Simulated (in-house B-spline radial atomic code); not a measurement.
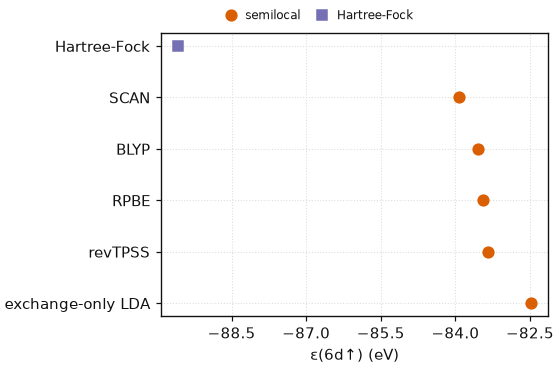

The Hs⁷⁺ ion in the configuration [Rn] 5f14 6d1 (high spin). All runs are scalar-relativistic, spin-polarised and spherical, computed with an in-house B-spline radial code (spin-free X2C). Hartree-Fock is the average over the configuration. The plot shows the eigenvalue (eV) of the 6d up orbital by 6 methods.

Q: How much do the methods differ, and in which order?

A: The deepest is Hartree-Fock (−89.57) and the shallowest exchange-only LDA (−82.48), a spread of 7.09 eV. In order (eV): Hartree-Fock (−89.57), SCAN (−83.94), BLYP (−83.55), RPBE (−83.45), revTPSS (−83.35), exchange-only LDA (−82.48). On the whole, exact exchange removes self-interaction and deepens occupied levels.

Run times: 6 timed runs behind this took 0.23 to 0.59 s of wall time each (median 0.32 s), on one thread (processor not recorded).
